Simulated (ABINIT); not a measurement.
**GeMo2: geometry relaxation (part 1 of 2)**

- system: GeMo2 (3 atoms in the cell)
- method: Kohn-Sham DFT of a periodic cell, PBE with D3, JTH PAW PBE v2.0, no spin polarisation (ABINIT 10.8.3)

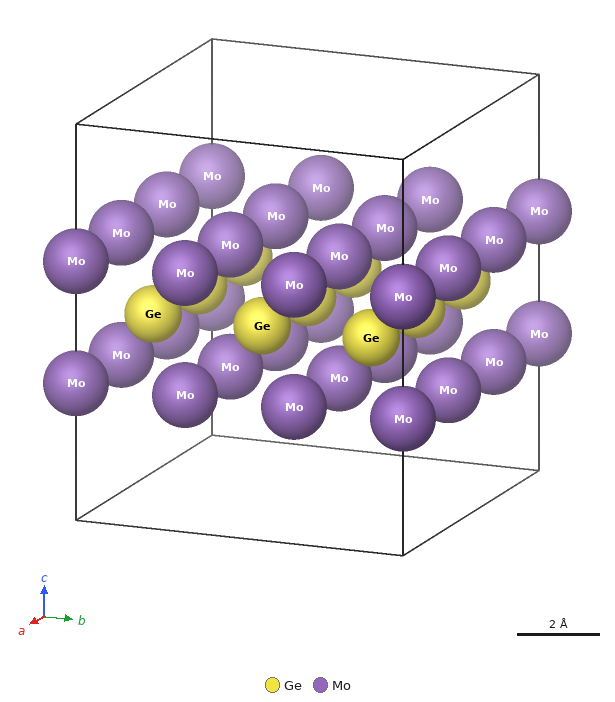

*The input geometry (spheres-only view of the 3 × 3 repeat of the cell, with the vacuum cut short, seen slightly off an axis).*

Input file
```
# Pseudopotentials
pp_dirpath "./"
pseudos "Ge.GGA_PBE-JTH.xml, Mo.GGA_PBE-JTH.xml"

# Structure
acell 3*1.0
rprim
     5.4993108925     0.0000000000     0.0000000000
     0.0000000000     5.4993108925     0.0000000000
     0.0000000000     0.0000000000    56.1290988879
ntypat 2
znucl 32 42
natom 3
typat 1 2 2
xcart
     2.7496554463     2.7496554463    16.0624642288
     0.0000000000     0.0000000000    19.0075580474
     0.0000000000     0.0000000000    13.1179317011
chkprim 0
chksymtnons 0
tolsym 1.0e-6

# Plane-wave basis
ecut 598.650497 eV
pawecutdg 44.0

# k points
kptopt 1
ngkpt 9 9 1
nshiftk 1
shiftk 0.0 0.0 0.0

# Exchange and correlation
ixc 11
vdw_xc 6

# Bands and occupations
nband 26
occopt 3
tsmear 0.05 eV

# SCF cycle
nstep 120
tolvrs 1.0e-9
iprcel 45

# Output
iomode 3
prtwf 0
prtden 0
prteig 0
prtebands 0

# Relaxation
ionmov 2
ntime 60
tolmxf 0.0005
```

Run on 4 threads of Arm Neoverse V2, 24 GiB of memory available, shared host.

Launched with:
```bash
mpirun --bind-to none -np 4 abinit run.abi > log 2>&1
```

The program's output
```
.Version 10.8.3 of ABINIT
 Symmetries : space group P4 m m (# 99); Bravais tP (primitive tetrag.)
================================================================================
 Values of the parameters that define the memory need of the present run
     intxc =       0    ionmov =       2      iscf =      17    lmnmax =      18
     lnmax =       6     mgfft =     240  mpssoang =       3    mqgrid =   16761
     natom =       3  nloc_mem =       2    nspden =       1   nspinor =       1
    nsppol =       1      nsym =       8    n1xccc =       1    ntypat =       2
    occopt =       3   xclevel =       2
       mpw =        8418          nfft =      138240          nkpt =          15
Pmy_natom=         1
 PAW method is used; the additional fine FFT grid is defined by:
   mgfftf=       360    nfftf =    466560
 For the susceptibility and dielectric matrices, or tddft :
   mgfft =       144  nbnd_in_blk=     6    nfft =     32400     npw =       253
================================================================================
================================================================================

--------------------------------------------------------------------------------
------------- Echo of variables that govern the present computation ------------
--------------------------------------------------------------------------------
 -outvars: echo values of preprocessed input variables --------
            acell      1.0000000000E+00  1.0000000000E+00  1.0000000000E+00 Bohr
              amu      7.26100000E+01  9.59400000E+01
          chkprim           0
      chksymtnons           0
           diemix      1.00000000E+00
             ecut      2.20000000E+01 Hartree
           ionmov           2
           iprcel          45
              ixc          11
         kptrlatt        9    0    0      0    9    0      0    0    1
          kptrlen      4.94937980E+01
            natom           3
            nband          26
            ngfft          24      24     240
          ngfftdg          36      36     360
             nkpt          15
            nstep         120
             nsym           8
            ntime          60
           ntypat           2
           occopt           3
        pawecutdg      4.40000000E+01 Hartree
         pawxcdev           0
           prtden           0
        prtebands           0
           prteig           0
            prtwf           0
            rprim      5.4993108925E+00  0.0000000000E+00  0.0000000000E+00
                       0.0000000000E+00  5.4993108925E+00  0.0000000000E+00
                       0.0000000000E+00  0.0000000000E+00  5.6129098888E+01
          spgroup          99
           tolmxf      5.00000000E-04
           tolsym      1.00000000E-06
           tolvrs      1.00000000E-09
           tsmear      1.83746611E-03 Hartree
            typat      1  2  2
           useylm           1
           vdw_xc           6
           xangst      1.4550549990E+00  1.4550549990E+00  8.4998900151E+00
                       2.6458895983E-11  2.6458895983E-11  1.0058366547E+01
                       2.6458895983E-11  2.6458895983E-11  6.9417105057E+00
            xcart      2.7496554463E+00  2.7496554463E+00  1.6062464229E+01
                       5.0000067001E-11  5.0000067001E-11  1.9007558047E+01
                       5.0000067001E-11  5.0000067001E-11  1.3117931701E+01
             xred      5.0000000001E-01  5.0000000001E-01  2.8617000000E-01
                       9.0920604379E-12  9.0920604379E-12  3.3864000000E-01
                       9.0920604379E-12  9.0920604379E-12  2.3371000000E-01
            znucl       32.00000   42.00000

================================================================================

 chkinp: Checking input parameters for consistency.

================================================================================
== DATASET  1 ==================================================================

--- !DatasetInfo
iteration_state: {dtset: 1, }
dimensions: {natom: 3, nkpt: 15, mband: 26, nsppol: 1, nspinor: 1, nspden: 1, mpw: 8418, }
cutoff_energies: {ecut:  22.0, pawecutdg:  44.0, }
electrons: {nelect:   4.20000000E+01, charge:   0.00000000E+00, occopt:   3.00000000E+00, tsmear:   1.83746611E-03, }
meta: {optdriver: 0, ionmov: 2, optcell: 0, iscf: 17, paral_kgb: 0, }
...

 Exchange-correlation functional for the present dataset will be:
  GGA: Perdew-Burke-Ernzerhof functional - ixc=11
  J.P.Perdew, K.Burke, M.Ernzerhof, PRL 77, 3865 (1996)

 Real(R)+Recip(G) space primitive vectors, cartesian coordinates (Bohr,Bohr^-1):
 R(1)=  5.4993109  0.0000000  0.0000000  G(1)=  0.1818410  0.0000000  0.0000000
 R(2)=  0.0000000  5.4993109  0.0000000  G(2)=  0.0000000  0.1818410  0.0000000
 R(3)=  0.0000000  0.0000000 56.1290989  G(3)=  0.0000000  0.0000000  0.0178161
 Unit cell volume ucvol=  1.6974798E+03 bohr^3
 Angles (23,13,12)=  9.00000000E+01  9.00000000E+01  9.00000000E+01 degrees

 Coarse grid specifications (used for wave-functions):

 getcut: wavevector=  0.0000  0.0000  0.0000  ngfft=  24  24 240
         ecut(hartree)=     22.000   => boxcut(ratio)=   2.02510

 Fine grid specifications (used for densities):

 getcut: wavevector=  0.0000  0.0000  0.0000  ngfft=  36  36 360
         ecut(hartree)=     44.000   => boxcut(ratio)=   2.14794

--- Pseudopotential description ------------------------------------------------
- pspini: atom type   1  psp file is ./Ge.GGA_PBE-JTH.xml
 Pseudopotential format is: paw10
 basis_size (lnmax)=  6 (lmn_size= 18), orbitals=   0   0   1   1   2   2
 Spheres core radius: rc_sph= 2.30476891
 Shapefunction is SIN type: shapef(r)=[sin(pi*r/rshp)/(pi*r/rshp)]**2
 Radius for shape functions =  1.99988291
 Compensation charge density is not taken into account in XC energy/potential

- pspini: atom type   2  psp file is ./Mo.GGA_PBE-JTH.xml
 Pseudopotential format is: paw10
 basis_size (lnmax)=  6 (lmn_size= 18), orbitals=   0   0   1   1   2   2
 Spheres core radius: rc_sph= 2.20740211
 Shapefunction is SIN type: shapef(r)=[sin(pi*r/rshp)/(pi*r/rshp)]**2
 Radius for shape functions =  1.91008465
 Compensation charge density is not taken into account in XC energy/potential

   3.17845083E+03                                ecore*ucvol(ha*bohr**3)
--------------------------------------------------------------------------------

================================================================================

=== [ionmov= 2] Broyden-Fletcher-Goldfarb-Shanno method (forces)
================================================================================

--- Iteration: ( 1/60) Internal Cycle: (1/1)
--------------------------------------------------------------------------------

---SELF-CONSISTENT-FIELD CONVERGENCE--------------------------------------------

--- !BeginCycle
iteration_state: {dtset: 1, itime: 1, icycle: 1, }
solver: {iscf: 17, nstep: 120, nline: 4, wfoptalg: 10, }
tolerances: {tolvrs: 1.00E-09, }
...

     iter   Etot(hartree)      deltaE(h)  residm     nres2
 ETOT  1  -232.00409783403    -2.320E+02 2.765E+00 2.039E+01
 ETOT  2  -234.51539329100    -2.511E+00 1.526E-01 2.624E+02
 ETOT  3  -233.21240639798     1.303E+00 2.465E-01 9.128E+01
 ETOT  4  -233.22860265252    -1.620E-02 7.113E-02 3.687E+01
 ETOT  5  -233.16154291176     6.706E-02 2.151E-02 2.309E+00
 ETOT  6  -233.16372680673    -2.184E-03 4.865E-03 1.850E+00
 ETOT  7  -233.16194161908     1.785E-03 4.427E-03 1.637E+00
 ETOT  8  -233.16130638241     6.352E-04 2.156E-03 2.006E+00
 ETOT  9  -233.16738779989    -6.081E-03 3.202E-03 5.041E+00
 ETOT 10  -233.17317634995    -5.789E-03 2.534E-03 8.889E+00
[... 72 further cycles ...]
 ETOT 83  -233.15659199059    -3.281E-08 4.111E-09 2.208E-08
 ETOT 84  -233.15659203278    -4.218E-08 2.084E-09 1.347E-08
 ETOT 85  -233.15659197354     5.924E-08 1.639E-09 2.534E-08
 ETOT 86  -233.15659197279     7.434E-10 1.082E-09 2.497E-08
 ETOT 87  -233.15659206517    -9.238E-08 1.763E-09 8.489E-09
 ETOT 88  -233.15659207969    -1.452E-08 1.177E-09 6.592E-09
 ETOT 89  -233.15659209963    -1.994E-08 9.805E-10 4.461E-09
 ETOT 90  -233.15659209926     3.726E-10 7.421E-10 4.352E-09
 ETOT 91  -233.15659213031    -3.106E-08 7.575E-10 1.602E-09
 ETOT 92  -233.15659215015    -1.984E-08 1.095E-09 1.425E-10

 At SCF step   92       nres2   =  1.43E-10 < tolvrs=  1.00E-09 =>converged.

 Cartesian components of stress tensor (hartree/bohr^3)
  sigma(1 1)=  1.70546943E-05  sigma(3 2)=  0.00000000E+00
  sigma(2 2)=  1.70546943E-05  sigma(3 1)=  0.00000000E+00
  sigma(3 3)=  5.69951989E-06  sigma(2 1)=  0.00000000E+00

--- !ResultsGS
iteration_state: {dtset: 1, itime: 1, icycle: 1, }
comment   : Summary of ground state results
lattice_vectors:
- [  5.4993109,   0.0000000,   0.0000000, ]
- [  0.0000000,   5.4993109,   0.0000000, ]
- [  0.0000000,   0.0000000,  56.1290989, ]
lattice_lengths: [   5.49931,    5.49931,   56.12910, ]
lattice_angles: [ 90.000,  90.000,  90.000, ] # degrees, (23, 13, 12)
lattice_volume:   1.6974798E+03
convergence: {deltae: -1.984E-08, res2:  1.425E-10, residm:  1.095E-09, diffor: null, }
etotal    :  -2.33156592E+02
entropy   :   0.00000000E+00
fermie    :  -4.09097905E-02
cartesian_stress_tensor: # hartree/bohr^3
- [  1.70546943E-05,   0.00000000E+00,   0.00000000E+00, ]
- [  0.00000000E+00,   1.70546943E-05,   0.00000000E+00, ]
- [  0.00000000E+00,   0.00000000E+00,   5.69951989E-06, ]
pressure_GPa:  -3.9041E-01
xred      :
- [  5.0000E-01,   5.0000E-01,   2.8617E-01, Ge]
- [  9.0921E-12,   9.0921E-12,   3.3864E-01, Mo]
- [  9.0921E-12,   9.0921E-12,   2.3371E-01, Mo]
cartesian_forces: # hartree/bohr
- [ -0.00000000E+00,  -0.00000000E+00,   4.27203914E-05, ]
- [ -0.00000000E+00,  -0.00000000E+00,  -1.18383308E-03, ]
- [ -0.00000000E+00,  -0.00000000E+00,   1.14111269E-03, ]
force_length_stats: {min:   4.27203914E-05, max:   1.18383308E-03, mean:   7.89222056E-04, }
...

 Integrated electronic density in atomic spheres:
 ------------------------------------------------
 Atom  Sphere_radius  Integrated_density
    1        2.30477         12.65228003
    2        2.20740         11.29495759
    3        2.20740         11.29882382

---OUTPUT-----------------------------------------------------------------------

 Cartesian coordinates (xcart) [bohr]
  2.74965544630000E+00  2.74965544630000E+00  1.60624642288000E+01
  5.00000670012207E-11  5.00000670012207E-11  1.90075580474000E+01
  5.00000670012207E-11  5.00000670012207E-11  1.31179317011000E+01
 Reduced coordinates (xred)
  5.00000000009092E-01  5.00000000009092E-01  2.86170000000885E-01
  9.09206043786526E-12  9.09206043786526E-12  3.38640000000027E-01
  9.09206043786526E-12  9.09206043786526E-12  2.33710000000158E-01
 Cartesian forces (fcart) [Ha/bohr]; max,rms= 1.18383E-03 5.48272E-04 (free atoms)
 -0.00000000000000E+00 -0.00000000000000E+00  4.27203914040073E-05
 -0.00000000000000E+00 -0.00000000000000E+00 -1.18383308466147E-03
 -0.00000000000000E+00 -0.00000000000000E+00  1.14111269325746E-03
 Gradient of E wrt nuclear positions in reduced coordinates (gred)
 -0.00000000000000E+00 -0.00000000000000E+00 -2.39785707364532E-03
  0.00000000000000E+00  0.00000000000000E+00  6.64474842757314E-02
 -0.00000000000000E+00 -0.00000000000000E+00 -6.40496272020860E-02
 Total energy (etotal) [Ha]= -2.33156592150152E+02

--- Iteration: ( 2/60) Internal Cycle: (1/1)
--------------------------------------------------------------------------------

---SELF-CONSISTENT-FIELD CONVERGENCE--------------------------------------------

--- !BeginCycle
iteration_state: {dtset: 1, itime: 2, icycle: 1, }
solver: {iscf: 17, nstep: 120, nline: 4, wfoptalg: 10, }
tolerances: {tolvrs: 1.00E-09, }
...

     iter   Etot(hartree)      deltaE(h)  residm     nres2
 ETOT  1  -233.15659355489    -2.332E+02 8.301E-06 8.027E-04
 ETOT  2  -233.15662301995    -2.947E-05 1.193E-06 5.015E-03
 ETOT  3  -233.15659230338     3.072E-05 6.947E-06 3.203E-04
 ETOT  4  -233.15659690719    -4.604E-06 1.479E-06 2.258E-03
 ETOT  5  -233.15659414643     2.761E-06 1.222E-06 2.485E-05
 ETOT  6  -233.15659435860    -2.122E-07 2.587E-07 2.211E-05
 ETOT  7  -233.15659434877     9.831E-09 7.904E-08 8.371E-06
 ETOT  8  -233.15659434659     2.181E-09 3.326E-08 6.723E-07
 ETOT  9  -233.15659432531     2.128E-08 3.371E-08 6.388E-07
 ETOT 10  -233.15659431717     8.135E-09 1.679E-08 1.827E-07
 ETOT 11  -233.15659429790     1.927E-08 1.464E-08 1.690E-07
 ETOT 12  -233.15659430032    -2.412E-09 1.036E-08 1.171E-07
 ETOT 13  -233.15659429405     6.270E-09 6.949E-09 1.139E-07
 ETOT 14  -233.15659427211     2.193E-08 7.274E-09 1.189E-07
 ETOT 15  -233.15659426657     5.546E-09 3.152E-09 1.236E-07
 ETOT 16  -233.15659425987     6.699E-09 3.343E-09 1.267E-07
 ETOT 17  -233.15659425564     4.231E-09 1.444E-09 1.287E-07
 ETOT 18  -233.15659425497     6.638E-10 1.580E-09 1.295E-07
 ETOT 19  -233.15659425004     4.938E-09 6.719E-10 1.315E-07
 ETOT 20  -233.15659424113     8.904E-09 7.197E-10 1.350E-07
 ETOT 21  -233.15659423724     3.890E-09 3.213E-10 1.386E-07
 ETOT 22  -233.15659423013     7.116E-09 3.456E-10 1.419E-07
 ETOT 23  -233.15659425471    -2.459E-08 1.321E-10 1.306E-07
 ETOT 24  -233.15659427970    -2.498E-08 1.486E-10 1.192E-07
 ETOT 25  -233.15659437825    -9.856E-08 1.095E-10 7.967E-08
 ETOT 26  -233.15659448903    -1.108E-07 1.637E-10 4.152E-08
 ETOT 27  -233.15659453896    -4.993E-08 5.208E-10 2.890E-08
 ETOT 28  -233.15659462843    -8.947E-08 5.027E-10 1.092E-08
 ETOT 29  -233.15659471369    -8.526E-08 5.105E-10 1.256E-09
 ETOT 30  -233.15659472907    -1.538E-08 9.134E-10 9.836E-11
```

The PBE+D3 relaxation behind this (3 atoms in its input) took 6.1 min of wall time on 4 MPI ranks of Arm Neoverse V2. The machine was shared with other jobs, which can slow a run.
